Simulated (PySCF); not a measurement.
Sn⁺: atomic calculation

- system: Sn⁺, configuration 1s2 2s2 2p6 3s2 3p6 3d10 4s2 4p6 4d10 5s2 5p1, multiplicity 2.
- method: unrestricted HF, aug-cc-pwCVTZ-PP with ECP28, scalar-relativistic core potential (PySCF)

The input:
```python
from pyscf import gto, scf, dft, mp, cc
mol = gto.M(atom="Sn 0 0 0", charge=1, spin=1, symmetry="D2h",
            basis="aug-cc-pwCVTZ-PP",
            ecp="aug-cc-pwCVTZ-PP")
mf = scf.UHF(mol)
mf.irrep_nelec = {'Ag': (4, 4), 'B1g': (1, 1), 'B2g': (1, 1), 'B3g': (1, 1), 'B1u': (1, 1), 'B2u': (2, 1), 'B3u': (1, 1)}
mf.kernel()
```

The script is an equivalent of what the driver set up; the driver started from orbitals of its own, so the log can be shorter than this script's would be, and it computed the properties (radii, ⟨L²⟩, response) afterwards. It held the occupations shell by shell, which the script's counts by irreducible representation don't always enforce.

Hardware: 1 CPU thread, shared host.

The program's output (extracts):
```
damping factor = 0
level_shift factor = 0
DIIS = <class 'pyscf.scf.diis.CDIIS'>
diis_start_cycle = 1
diis_space = 10
diis_damp = 0
SCF conv_tol = 1e-09
SCF conv_tol_grad = None
number electrons alpha = 11  beta = 10
cycle= 1 E= -213.088465770136  delta_E= -0.00319  |g|= 0.0182  |ddm|= 0.0822
cycle= 2 E= -213.088874041521  delta_E= -0.000408  |g|= 0.00711  |ddm|= 0.0315
cycle= 3 E= -213.088950671248  delta_E= -7.66e-05  |g|= 0.000612  |ddm|= 0.0236
cycle= 4 E= -213.088951177545  delta_E= -5.06e-07  |g|= 0.000237  |ddm|= 0.00332
cycle= 5 E= -213.088951217299  delta_E= -3.98e-08  |g|= 5.77e-05  |ddm|= 0.00099
cycle= 6 E= -213.088951221813  delta_E= -4.51e-09  |g|= 1.15e-05  |ddm|= 0.000387
cycle= 7 E= -213.088951222016  delta_E= -2.04e-10  |g|= 1.63e-06  |ddm|= 7.28e-05
converged SCF energy = -213.088951222016  <S^2> = 0.7607697  2S+1 = 2.0107409
```

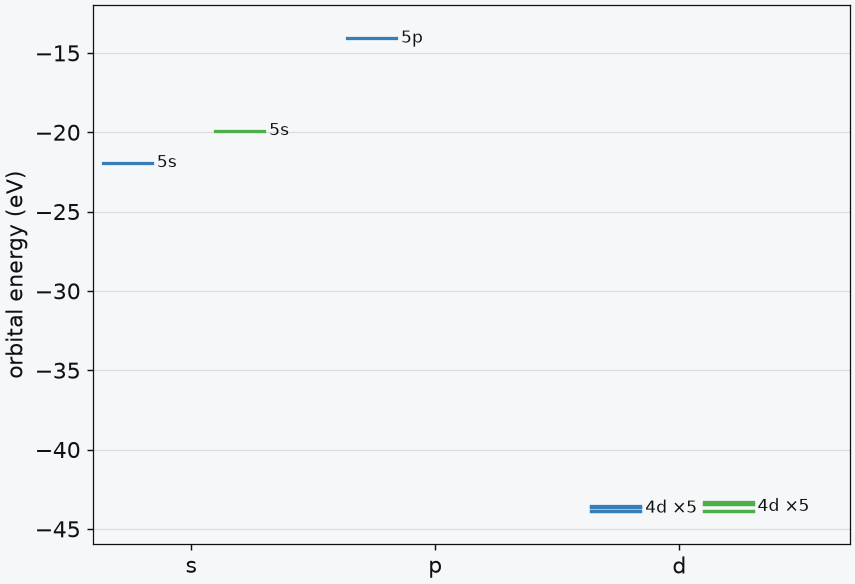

Fig. 1: Orbital energies of the mean field, from the top down to −43.8 eV, by angular momentum, α spin at the left of each column and β at the right; ×n counts the orbitals under one label. The highest filled orbital is 5p α at −14.1 eV, the lowest empty one p α at −6.47 eV.

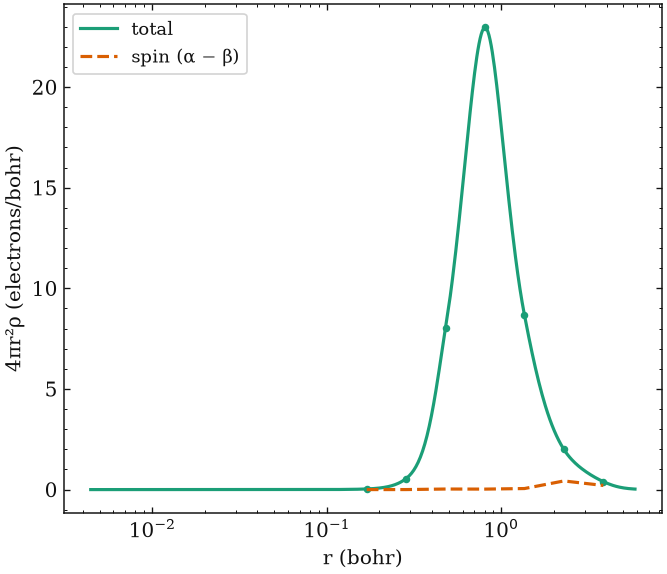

Fig. 2: Spherically averaged radial density 4πr²ρ of the mean field (valence electrons alone, under a core potential) and its spin part; markers are the stored points, which are sparse, and the line is a monotone interpolation between them. The largest stored value is 23.0 electrons/bohr at r = 0.81 bohr. Root-mean-square radii of the shells: 4s 0.879, 4p 0.953, 4d 1.17, 5s 2.53, 5p 3.13 bohr.

Results in brief:

- outcome: converged
- total energy (valence electrons, under a core potential): −213.088951 hartree
- ⟨S²⟩: 0.761
- ⟨L²⟩: 2.03
- SCF iterations: 7
- CPU time: 1.8 s (integrals apart)
